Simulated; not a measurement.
**AgB: one candidate of a structure search**

Aim: relax a trial structure of AgB and see where it ends.

Program: an electronic-structure code. Level of theory: DFT PBE, scalar-relativistic, plane waves, PAW. These are calculated values, not measurements.

## 1. The structure to begin with

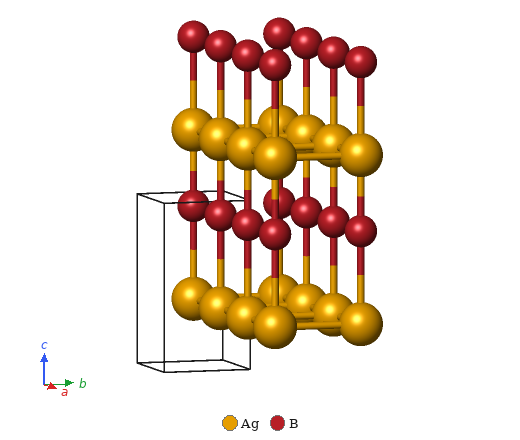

The starting structure, seen slightly off an axis (silver amber, boron red). 4×2×2 cells are drawn.

Structure file:

```cif
data_structure
_symmetry_space_group_name_H-M 'P 1'
_symmetry_Int_Tables_number 1
_cell_length_a 2.4380
_cell_length_b 2.4380
_cell_length_c 4.6070
_cell_angle_alpha 90.000
_cell_angle_beta 90.000
_cell_angle_gamma 90.000
_cell_volume 27.38
loop_
_atom_site_label
_atom_site_type_symbol
_atom_site_fract_x
_atom_site_fract_y
_atom_site_fract_z
_atom_site_occupancy
Ag1 Ag 0.50000 0.50000 0.39877 1
B1 B 0.50000 0.50000 0.94825 1
```

A structure generator made this guess: random cell by space group and Wyckoff sites (P4mm, No. 99). Lengths come from tabulated atomic sizes and are only a guess.

## 2. The guess as it stands, on a coarse mesh

Input file input.yaml:

```yaml
crystal:
  lattice:
    - [2.43799518, 0.0, 0.0]
    - [0.0, 2.43799518, 0.0]
    - [0.0, 0.0, 4.6070492]
  atoms:
    - { symbol: Ag, position: [0.5, 0.5, 0.39876718] }
    - { symbol: B, position: [0.5, 0.5, 0.94824832] }
basis:
  ecutwfc: 420
kpoints:
  mp_grid: { grid: [8, 8, 4] }
hamiltonian:
  xc: pbe
scf:
  occupations: { method: gaussian, width: 0.1 }
  lower_state_search: "off"
output:
  forces: true
  stress: true
  eigenvalues: true
```

Run with:

```console
$ dft run input.yaml --threads 1 --pin off --max-ram 2560MiB --backend cpu --events-out ev --progress --plain --runs-dir out
```

What it wrote (excerpt; [...] marks lines left out):

```text
[...]
SCF converged after 7 iterations
Free energy (F): -7742.787017 eV
[...]
E sigma→0 (E₀):  -7742.783107 eV
Entropy (-TS):   -0.007819 eV (-3.909 meV/atom)
Fermi energy:    13.207328 eV
[...]
--- Forces (eV/Å), atoms counted from 1 ---
  atom   1  Ag    -0.00000000     0.00000000     1.36566364
  atom   2  B      0.00000000     0.00000000    -1.36557766
[...]
--- Stress (GPa, compression-positive) ---
       23.485824       0.000000      -0.000000
        0.000000      23.485824       0.000000
       -0.000000       0.000000      -0.849196
  P = ⅓ Tr σ = 15.3742 GPa (153.742 kbar)
--- Band table (eV; the first three rows and the last of 45) ---
  k-point 0: bands = ["-79.7798", "-43.3049", "-42.9501", "-42.9501", "2.7431", "5.1824", "5.3341", "9.1865", "9.1865", "9.9812", "10.1915", "12.7158", "20.3511", "20.3511", "25.0000"]
[...]
```

Wall time 1.3 s (1 thread of Intel Xeon at 2.80GHz (Skylake/Cascade Lake), shared host); peak memory 0.34 GiB.

Read-out: pressure 15.4 GPa, largest force 1.37 eV/Å, gap on this mesh none (metal). A guess like this is first relaxed loosely on the coarse mesh.

## 3. A loose first relaxation

input.yaml, as its differences from that of step 2:

```diff
@@ -21 +21,6 @@
   eigenvalues: true
+relax:
+  adjacent_minimum: "off"
+  f_tol: 0.04
+  max_steps: 70
+  cell: { stress_tol: 0.4 }
```

Run with:

```console
$ dft run input.yaml --threads 1 --pin off --max-ram 2560MiB --backend cpu --events-out ev --progress --plain --runs-dir out
```

What it wrote:

```text
Warning: RAYON_NUM_THREADS=1 ignored (pool sized by the plan → 1); use --threads N
Engine: dft, x86_64-unknown-linux-gnu
Pseudopotentials: kind: paw
Pseudopotential: Ag, paw, valence charge 19, recommended cutoff 420 eV (normal), Ag.paw
Pseudopotential: B, paw, valence charge 3, recommended cutoff 420 eV (normal), B.paw
Functional definition: PBE
  parameter kappa = 0.804
  parameter beta = 0.06672455060314922
  exchange = pbe_x(kappa = kappa, mu = beta*pi^2/3)
  correlation = pbe_c(beta = beta)
Crystal: 2 atoms, lattice volume = 27.383 Å³
Basis set: ecut = 420 eV, 519 PW (Γ), exchange–correlation on 36×36×64 points (8 copies of the dense FFT grid, shifted against one another)
Bands: 15, of which v1, the nominal top of the filled ones, is band 11 counted from 1 (10 counted from 0)
Symmetry: 8 space group operations
Space group: P4mm (ITA 99), of the structure as read, at distance tolerance 3.0e-5 Å
k-points: 45 of 256 (time reversal used)
Non-local potential: Ag, projectors of the file, l = 0: 3, l = 1: 2, l = 2: 2, l = 3: 1
Non-local potential: B, projectors of the file, l = 0: 2, l = 1: 2, l = 2: 1
PAW form: soft (Blöchl's): semilocal exchange-correlation on the pseudo side does not see the compensation charge
PAW one-centre angular grid: Ag, 590 points (default); XC on 64 Gauss nodes
PAW one-centre angular grid: B, 110 points (default); XC on 64 Gauss nodes
Initial density: superposition of atomic densities (neutral atoms: chi_scale 0, normalization atom), corrected by the library's trained network
Initial wavefunctions: pseudopotential atomic-orbital guess
Functional: x = pbe(κ = 0.804, μ = 0.2195149727645171), c = pbe(β = 0.06672455060314922)
SCF iter   1: F=—  HF=-7742.790021 eV  |F-HF|=—  |Δ(HF+E_count)|=         —  Δρ=5.20e-3  dr2=1.97e-2  ethr=1.77e-3  ⟨swp⟩=4.3  Hψ=3034  notcnv=0
preconditioner: auto → none  [metal: Δε(μ)=0.044 eV  Ē_g=10.656 eV  σ=0.100 eV  W_gap=0.24  n_scr=6 (ndim 8)  ℏωp=26.6 eV  f_vac=0.000  D(μ)=1.43/eV (n_scr^D=16)  sad-step TF]
SCF iter   2: F=—  HF=-7742.789568 eV  |F-HF|=—  |Δ(HF+E_count)|=   4.53e-4  Δρ=4.08e-3  dr2=1.33e-2  ethr=8.95e-5  ⟨swp⟩=1.0  Hψ=1035  notcnv=0
SCF iter   3: F=—  HF=-7742.787127 eV  |F-HF|=—  |Δ(HF+E_count)|=   2.44e-3  Δρ=8.66e-4  dr2=5.47e-4  ethr=6.07e-5  ⟨swp⟩=1.0  Hψ=674  notcnv=0
SCF iter   4: F=—  HF=-7742.787026 eV  |F-HF|=—  |Δ(HF+E_count)|=   1.01e-4  Δρ=3.10e-4  dr2=2.57e-5  ethr=2.49e-6  ⟨swp⟩=1.7  Hψ=747  notcnv=0
SCF iter   5: F=—  HF=-7742.787017 eV  |F-HF|=—  |Δ(HF+E_count)|=   8.85e-6  Δρ=8.24e-5  dr2=3.16e-6  ethr=1.17e-7  ⟨swp⟩=2.0  Hψ=985  notcnv=0
SCF iter   6: F=—  HF=-7742.787017 eV  |F-HF|=—  |Δ(HF+E_count)|=   3.09e-7  Δρ=3.43e-5  dr2=4.61e-7  ethr=1.44e-8  ⟨swp⟩=2.0  Hψ=975  notcnv=0
SCF iter   7: F=-7742.787017 eV  HF=-7742.787017 eV  |F-HF|=1.35e-9  |Δ(HF+E_count)|=   6.10e-8  Δρ=9.85e-6  dr2=2.27e-8  ethr=4.55e-10  ⟨swp⟩=5.1  Hψ=2878  notcnv=0
SCF 1 converged in 7 iterations: F = -7742.787017 eV  dr2 = 2.27e-8
relax step   1: F+E_penalty+E_count = -7742.78701675 eV  Δ(F+E_penalty+E_count) = +0.000e0 eV  max|allowed force component| = 1.366e0 eV/Å  Δτ_max = 0.0000 Å  P = +15.374 GPa  Ω = 27.383 Å³  (7 SCF iters, dr2 threshold 1.00e-7 eV, accepted)
Crystal: 2 atoms, lattice volume = 29.135 Å³
Basis set: ecut = 420 eV, 571 PW (Γ), exchange–correlation on 36×36×64 points (8 copies of the dense FFT grid, shifted against one another)
Initial density: handed on by an earlier stage of this run
Initial wavefunctions: those handed on with the density
iter 1 solved again at ethr=1.21e-4 eV; its pass at ethr=3.10e-3 eV (dr2=2.67e-2 eV) is discarded
SCF iter   1: F=—  HF=-7743.215370 eV  |F-HF|=—  |Δ(HF+E_count)|=         —  Δρ=1.08e-2  dr2=2.69e-2  ethr=1.21e-4  ⟨swp⟩=1.0  Hψ=4464  notcnv=0
preconditioner: auto → none  [metal: Δε(μ)=0.056 eV  Ē_g=10.275 eV  σ=0.100 eV  W_gap=0.30  n_scr=6 (ndim 8)  ℏωp=25.7 eV  f_vac=0.000  D(μ)=1.85/eV (n_scr^D=16)]
SCF iter   2: F=—  HF=-7743.211445 eV  |F-HF|=—  |Δ(HF+E_count)|=   3.92e-3  Δρ=4.32e-3  dr2=3.13e-3  ethr=1.21e-4  ⟨swp⟩=1.5  Hψ=759  notcnv=0
SCF iter   3: F=—  HF=-7743.211576 eV  |F-HF|=—  |Δ(HF+E_count)|=   1.30e-4  Δρ=1.66e-3  dr2=1.04e-3  ethr=1.42e-5  ⟨swp⟩=2.0  Hψ=971  notcnv=0
SCF iter   4: F=—  HF=-7743.211375 eV  |F-HF|=—  |Δ(HF+E_count)|=   2.00e-4  Δρ=5.49e-4  dr2=2.98e-5  ethr=4.73e-6  ⟨swp⟩=2.0  Hψ=950  notcnv=0
SCF iter   5: F=—  HF=-7743.211387 eV  |F-HF|=—  |Δ(HF+E_count)|=   1.14e-5  Δρ=4.94e-5  dr2=3.55e-7  ethr=1.36e-7  ⟨swp⟩=2.4  Hψ=981  notcnv=0
SCF iter   6: F=-7743.211387 eV  HF=-7743.211387 eV  |F-HF|=8.54e-9  |Δ(HF+E_count)|=   9.27e-8  Δρ=8.29e-6  dr2=1.23e-8  ethr=9.09e-10  ⟨swp⟩=5.0  Hψ=2888  notcnv=0
SCF 2 converged in 6 iterations: F = -7743.211387 eV  dr2 = 1.23e-8
relax step   2: F+E_penalty+E_count = -7743.21138670 eV  Δ(F+E_penalty+E_count) = -4.244e-1 eV  max|allowed force component| = 7.483e-1 eV/Å  Δτ_max = 0.0618 Å  P = +3.232 GPa  Ω = 29.135 Å³  energy of the carried Pulay correction = -1.263e-3 eV  (6 SCF iters, dr2 threshold 2.00e-7 eV, accepted)
Crystal: 2 atoms, lattice volume = 28.930 Å³
Basis set: ecut = 420 eV, 563 PW (Γ), exchange–correlation on 36×36×64 points (8 copies of the dense FFT grid, shifted against one another)
iter 1 solved again at ethr=3.45e-4 eV; its pass at ethr=3.10e-3 eV (dr2=7.59e-2 eV) is discarded
SCF iter   1: F=—  HF=-7743.339509 eV  |F-HF|=—  |Δ(HF+E_count)|=         —  Δρ=1.60e-2  dr2=7.65e-2  ethr=3.45e-4  ⟨swp⟩=1.0  Hψ=4074  notcnv=0
preconditioner: auto → none  [metal: Δε(μ)=0.102 eV  Ē_g=10.395 eV  σ=0.100 eV  W_gap=0.44  n_scr=6 (ndim 8)  ℏωp=25.8 eV  f_vac=0.000  D(μ)=1.19/eV (n_scr^D=6)]
SCF iter   2: F=—  HF=-7743.325170 eV  |F-HF|=—  |Δ(HF+E_count)|=   1.43e-2  Δρ=5.26e-3  dr2=7.20e-3  ethr=3.45e-4  ⟨swp⟩=2.5  Hψ=1007  notcnv=0
SCF iter   3: F=—  HF=-7743.324100 eV  |F-HF|=—  |Δ(HF+E_count)|=   1.07e-3  Δρ=1.81e-3  dr2=1.07e-3  ethr=3.27e-5  ⟨swp⟩=1.9  Hψ=1044  notcnv=0
SCF iter   4: F=—  HF=-7743.323887 eV  |F-HF|=—  |Δ(HF+E_count)|=   2.13e-4  Δρ=5.74e-4  dr2=4.42e-5  ethr=4.87e-6  ⟨swp⟩=2.1  Hψ=974  notcnv=0
SCF iter   5: F=—  HF=-7743.323872 eV  |F-HF|=—  |Δ(HF+E_count)|=   1.53e-5  Δρ=1.64e-4  dr2=2.89e-6  ethr=2.01e-7  ⟨swp⟩=2.1  Hψ=950  notcnv=0
SCF iter   6: F=-7743.323873 eV  HF=-7743.323873 eV  |F-HF|=3.39e-8  |Δ(HF+E_count)|=   1.17e-6  Δρ=2.01e-5  dr2=3.92e-8  ethr=9.09e-10  ⟨swp⟩=3.4  Hψ=2870  notcnv=0
SCF 3 converged in 6 iterations: F = -7743.323873 eV  dr2 = 3.92e-8
relax step   3: F+E_penalty+E_count = -7743.32387341 eV  Δ(F+E_penalty+E_count) = -1.125e-1 eV  max|allowed force component| = 3.366e-1 eV/Å  Δτ_max = 0.0671 Å  P = +5.690 GPa  Ω = 28.930 Å³  energy of the carried Pulay correction = -1.119e-3 eV  (6 SCF iters, dr2 threshold 2.00e-7 eV, accepted)
Crystal: 2 atoms, lattice volume = 29.818 Å³
Basis set: ecut = 420 eV, 587 PW (Γ), exchange–correlation on 36×36×64 points (8 copies of the dense FFT grid, shifted against one another)
iter 1 solved again at ethr=7.61e-5 eV; its pass at ethr=3.10e-3 eV (dr2=1.67e-2 eV) is discarded
SCF iter   1: F=—  HF=-7743.351023 eV  |F-HF|=—  |Δ(HF+E_count)|=         —  Δρ=6.12e-3  dr2=1.77e-2  ethr=7.61e-5  ⟨swp⟩=1.0  Hψ=4040  notcnv=0
preconditioner: auto → none  [metal: Δε(μ)=0.112 eV  Ē_g=10.312 eV  σ=0.100 eV  W_gap=0.49  n_scr=6 (ndim 8)  ℏωp=25.4 eV  f_vac=0.000  D(μ)=1.41/eV (n_scr^D=14)]
SCF iter   2: F=—  HF=-7743.347344 eV  |F-HF|=—  |Δ(HF+E_count)|=   3.68e-3  Δρ=1.89e-3  dr2=1.41e-3  ethr=7.61e-5  ⟨swp⟩=1.6  Hψ=810  notcnv=0
SCF iter   3: F=—  HF=-7743.347038 eV  |F-HF|=—  |Δ(HF+E_count)|=   3.05e-4  Δρ=6.58e-4  dr2=1.44e-4  ethr=6.42e-6  ⟨swp⟩=2.2  Hψ=883  notcnv=0
SCF iter   4: F=—  HF=-7743.346992 eV  |F-HF|=—  |Δ(HF+E_count)|=   4.68e-5  Δρ=2.22e-4  dr2=9.23e-6  ethr=6.55e-7  ⟨swp⟩=2.0  Hψ=944  notcnv=0
SCF iter   5: F=—  HF=-7743.346992 eV  |F-HF|=—  |Δ(HF+E_count)|=   2.53e-7  Δρ=6.96e-5  dr2=7.39e-7  ethr=4.19e-8  ⟨swp⟩=2.0  Hψ=943  notcnv=0
SCF iter   6: F=-7743.346992 eV  HF=-7743.346992 eV  |F-HF|=9.56e-9  |Δ(HF+E_count)|=   1.33e-7  Δρ=9.86e-6  dr2=8.57e-9  ethr=9.09e-10  ⟨swp⟩=5.0  Hψ=2910  notcnv=0
SCF 4 converged in 6 iterations: F = -7743.346992 eV  dr2 = 8.57e-9
relax step   4: F+E_penalty+E_count = -7743.34699202 eV  Δ(F+E_penalty+E_count) = -2.312e-2 eV  max|allowed force component| = 1.168e-1 eV/Å  Δτ_max = 0.0209 Å  P = +1.769 GPa  Ω = 29.818 Å³  energy of the carried Pulay correction = -1.734e-3 eV  (6 SCF iters, dr2 threshold 2.00e-7 eV, accepted)
Crystal: 2 atoms, lattice volume = 30.578 Å³
Basis set: ecut = 420 eV, 611 PW (Γ), exchange–correlation on 36×36×64 points (8 copies of the dense FFT grid, shifted against one another)
iter 1 solved again at ethr=7.62e-6 eV; its pass at ethr=3.10e-3 eV (dr2=1.68e-3 eV) is discarded
SCF iter   1: F=—  HF=-7743.353159 eV  |F-HF|=—  |Δ(HF+E_count)|=         —  Δρ=1.96e-3  dr2=1.92e-3  ethr=7.62e-6  ⟨swp⟩=1.1  Hψ=3901  notcnv=0
preconditioner: auto → none  [metal: Δε(μ)=0.093 eV  Ē_g=10.123 eV  σ=0.100 eV  W_gap=0.41  n_scr=6 (ndim 8)  ℏωp=25.1 eV  f_vac=0.000  D(μ)=1.32/eV (n_scr^D=14)]
SCF iter   2: F=—  HF=-7743.352769 eV  |F-HF|=—  |Δ(HF+E_count)|=   3.90e-4  Δρ=7.52e-4  dr2=1.93e-4  ethr=7.62e-6  ⟨swp⟩=1.6  Hψ=778  notcnv=0
SCF iter   3: F=—  HF=-7743.352691 eV  |F-HF|=—  |Δ(HF+E_count)|=   7.83e-5  Δρ=2.24e-4  dr2=1.94e-5  ethr=8.78e-7  ⟨swp⟩=2.4  Hψ=875  notcnv=0
SCF iter   4: F=—  HF=-7743.352687 eV  |F-HF|=—  |Δ(HF+E_count)|=   3.86e-6  Δρ=7.22e-5  dr2=1.07e-6  ethr=8.80e-8  ⟨swp⟩=2.0  Hψ=955  notcnv=0
iter 5 did not close the SCF: its close was put off for the readings that it lacked (scf_convergence_deferred on its scf_iter line)
SCF iter   5: F=-7743.352687 eV  HF=-7743.352687 eV  |F-HF|=3.66e-8  |Δ(HF+E_count)|=   1.30e-7  Δρ=2.32e-5  dr2=1.06e-7  ethr=4.87e-9  ⟨swp⟩=2.0  Hψ=953  notcnv=0
SCF iter   6: F=-7743.352687 eV  HF=-7743.352687 eV  |F-HF|=8.83e-10  |Δ(HF+E_count)|=   6.11e-9  Δρ=3.54e-6  dr2=1.19e-9  ethr=4.81e-10  ⟨swp⟩=2.4  Hψ=2351  notcnv=0
SCF 5 converged in 6 iterations: F = -7743.352687 eV  dr2 = 1.19e-9
relax step   5: F+E_penalty+E_count = -7743.35268710 eV  Δ(F+E_penalty+E_count) = -5.695e-3 eV  max|allowed force component| = 3.464e-4 eV/Å  Δτ_max = 0.0059 Å  P = -0.108 GPa  Ω = 30.578 Å³  energy of the carried Pulay correction = -2.246e-3 eV  (6 SCF iters, dr2 threshold 2.00e-7 eV, accepted)
Basis set: ecut = 420 eV, 611 PW (Γ), exchange–correlation on 36×36×60 points (8 copies of the dense FFT grid, shifted against one another)
Initial wavefunctions: pseudopotential atomic-orbital guess (no wavefunctions were taken with the density)
iter 1 solved again at ethr=4.73e-8 eV; its pass at ethr=3.10e-3 eV (dr2=1.04e-5 eV) is discarded
SCF iter   1: F=—  HF=-7743.356156 eV  |F-HF|=—  |Δ(HF+E_count)|=         —  Δρ=5.77e-4  dr2=5.28e-6  ethr=4.73e-8  ⟨swp⟩=3.0  Hψ=4889  notcnv=0
preconditioner: auto → none  [metal: Δε(μ)=0.096 eV  Ē_g=10.094 eV  σ=0.100 eV  W_gap=0.42  n_scr=6 (ndim 8)  ℏωp=25.1 eV  f_vac=0.000  D(μ)=1.30/eV (n_scr^D=14)]
SCF iter   2: F=—  HF=-7743.356352 eV  |F-HF|=—  |Δ(HF+E_count)|=   1.96e-4  Δρ=2.89e-4  dr2=1.37e-6  ethr=2.40e-8  ⟨swp⟩=2.1  Hψ=979  notcnv=0
SCF iter   3: F=—  HF=-7743.356417 eV  |F-HF|=—  |Δ(HF+E_count)|=   6.49e-5  Δρ=4.46e-5  dr2=1.99e-7  ethr=6.24e-9  ⟨swp⟩=2.0  Hψ=994  notcnv=0
SCF iter   4: F=—  HF=-7743.356418 eV  |F-HF|=—  |Δ(HF+E_count)|=   1.03e-6  Δρ=4.08e-6  dr2=1.58e-9  ethr=9.02e-10  ⟨swp⟩=2.2  Hψ=1053  notcnv=0
iter 5 did not close the SCF: its close was put off for the readings that it lacked (scf_convergence_deferred on its scf_iter line)
SCF iter   5: F=-7743.356418 eV  HF=-7743.356418 eV  |F-HF|=6.18e-11  |Δ(HF+E_count)|=   7.55e-9  Δρ=6.03e-7  dr2=6.48e-11  ethr=7.19e-12  ⟨swp⟩=2.1  Hψ=1011  notcnv=0
SCF iter   6: F=-7743.356418 eV  HF=-7743.356418 eV  |F-HF|=2.00e-11  |Δ(HF+E_count)|=  8.91e-11  Δρ=2.51e-7  dr2=3.28e-11  ethr=1.00e-12  ⟨swp⟩=2.1  Hψ=2144  notcnv=0
SCF 6 converged in 6 iterations: F = -7743.356418 eV  dr2 = 3.28e-11
relax step   6: F+E_penalty+E_count = -7743.35641765 eV  Δ(F+E_penalty+E_count) = -3.731e-3 eV  max|allowed force component| = 3.429e-4 eV/Å  Δτ_max = 0.0000 Å  P = +0.056 GPa  Ω = 30.578 Å³  stress off target by 2.80e-1 GPa  SCF on the basis re-selected at this cell (its energy is not comparable with the rows above)  (6 SCF iters)
basis re-selected at this cell: Δ(F+E_penalty+E_count) = -3.731e-3 eV, ΔP = +0.164 GPa vs the last step (what re-selecting the basis moved, of the pressure what is left beyond the Pulay correction that the steps carried, after the strain that the cell walked since its last selection, with what the two solves' SCF thresholds leave and, on support functions, any second-order correction that the steps lacked; it is no measure of the basis error at this ecutwfc). The dense FFT grid was sized anew with the basis: this SCF ran on 18×18×30 points, the steps before it on 18×18×32, so part of this shift can come from that change (see relax.cell in the input reference). This SCF's stress stands 2.80e-1 GPa from its target on what of the cell is left free (relax.cell.stress_tol is 4.00e-1 GPa) and its largest allowed force component is 3.43e-4 eV/Å (relax.f_tol is 4.00e-2 eV/Å): within both
SCF converged after 6 iterations
Free energy (F): -7743.356418 eV
Harris-Foulkes:  -7743.356418 eV  (|F-HF|=2.00e-11)
Internal energy: -7743.349914 eV  (E = F + TS)
E sigma→0 (E₀):  -7743.353166 eV
Entropy (-TS):   -0.006503 eV (-3.252 meV/atom)
Fermi energy:    11.386702 eV
--- Per-component energies (eV) ---
  E_band       = -342.493395
  E_kinetic    = 564.541561
  E_local      = -3182.532146  (includes V_loc(G=0)·N_el)
  E_nonlocal   = 92.045677
  E_hartree    = 1431.823385
  E_xc         = -214.208402
  E_vxc        = -269.432538  (∫ρ·V_xc dr)
  E_paw        = -3978.341859  (= ΣΔE_a)
  E_vpaw       = -410.763006  (= ΣTr[D̂ρ^β])
  E_aug_tail   = 0.000312  (compensation charges beyond the density's cutoff)
  E_ewald      = -2456.678442
  E_smearing   = -0.006503  (= −TS)
  E_closure    = 0.000000  (closes the sum)
  Σ components = -7743.356418   (vs F -7743.356418, Δ=0.00e0)
--- Forces (eV/Å), atoms counted from 1 ---
  atom   1  Ag     0.00000000     0.00000000     0.00034584
  atom   2  B     -0.00000000    -0.00000000    -0.00033999
  max |Σ_I F_I| component: 5.85e-6 eV/Å
--- Stress (GPa, compression-positive) ---
       -0.056258      -0.000000      -0.000000
       -0.000000      -0.056258       0.000000
       -0.000000       0.000000       0.280486
  P = ⅓ Tr σ = 0.0560 GPa (0.560 kbar)
--- Band table (eV; the first three rows and the last of 45) ---
  k-point 0: bands = ["-81.4754", "-45.0881", "-44.7496", "-44.7496", "1.4514", "4.6081", "4.6562", "7.0373", "7.0373", "7.8136", "9.0964", "13.0860", "16.5295", "16.5295", "23.4235"]
  k-point 1: bands = ["-81.4754", "-45.0879", "-44.7496", "-44.7496", "1.9827", "4.5923", "4.6611", "6.7764", "6.9747", "6.9747", "7.8141", "16.2452", "16.8933", "16.8933", "22.9640"]
  k-point 2: bands = ["-81.4754", "-45.0878", "-44.7496", "-44.7496", "3.0212", "4.4141", "4.6660", "4.9148", "6.9141", "6.9141", "7.8146", "17.2927", "17.2927", "20.1982", "21.2532"]
  k-point 44: bands = ["-81.4420", "-45.0517", "-44.9299", "-44.9299", "4.8296", "5.3074", "5.3074", "5.4076", "8.6513", "9.3999", "12.2989", "12.2989", "15.3732", "16.4752", "16.4752"]
--- Relaxed structure (5 steps of the walk, 5 accepted, 1 SCFs on fresh bases) ---
  F+E_penalty+E_count = -7743.35641765 eV   max|allowed force component| = 3.429e-4 eV/Å   (the final SCF, on the basis selected at the relaxed cell)
  cell:  # Å, volume = 30.5780 Å³
    - [2.674946575956779, 0.0, 8.723655566370364e-33]
    - [0.0, 2.674946575956779, 0.0]
    - [1.6484983533938785e-32, 0.0, 4.273449361899947]
  atoms:
    - { symbol: Ag, position: [0.5, 0.5, 0.4235039771415928] }
    - { symbol: B, position: [0.5, 0.5, 0.9235115228584077] }
```

It took 9 s on 1 thread of Intel Xeon at 2.80GHz (Skylake/Cascade Lake), shared host; peak memory 0.37 GiB.

Relaxation path:

```csv
step,energy from step 1 (eV/cell),largest force component (eV/Å),pressure (GPa),volume (Å³)
1,0.0000,1.3656,15.37,27.38
2,-0.4244,0.7483,3.23,29.14
3,-0.5369,0.3366,5.69,28.93
4,-0.5600,0.1168,1.77,29.82
5,-0.5657,0.0003,-0.11,30.58
6,-0.5694,0.0003,0.06,30.58
```

Step 1 is the start. Step 6 repeats the geometry before it on a plane-wave basis chosen anew for that cell, so its energy need not be comparable with the rows above.

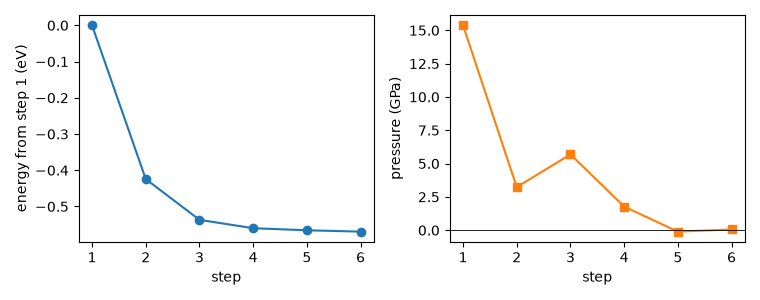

Energy and pressure along the relaxation.

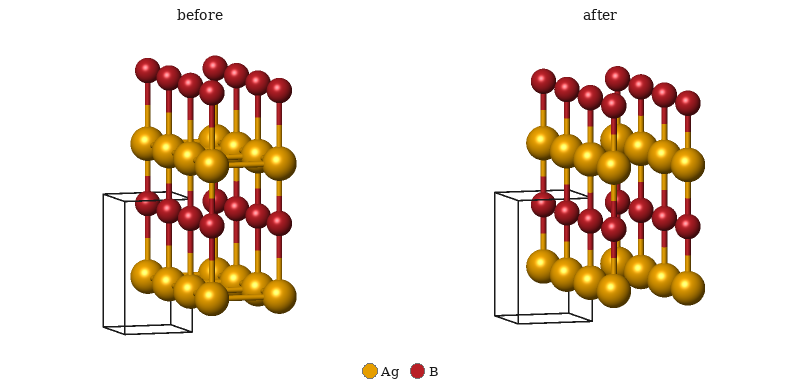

The structure before (left) and after (right) the relaxation, drawn at the same scale.

|  | before | after | change |
| --- | --- | --- | --- |
| a (Å) | 2.438 | 2.675 | +9.7 % |
| b (Å) | 2.438 | 2.675 | +9.7 % |
| c (Å) | 4.607 | 4.273 | -7.2 % |
| volume (Å³/atom) | 13.69 | 15.29 | +11.7 % |
| shortest distance (Å) | 2.076 | 2.137 | +2.9 % |
| space group (0.01 Å) | P4mm | P4/mmm | changed |

[end of part 1 of 2]
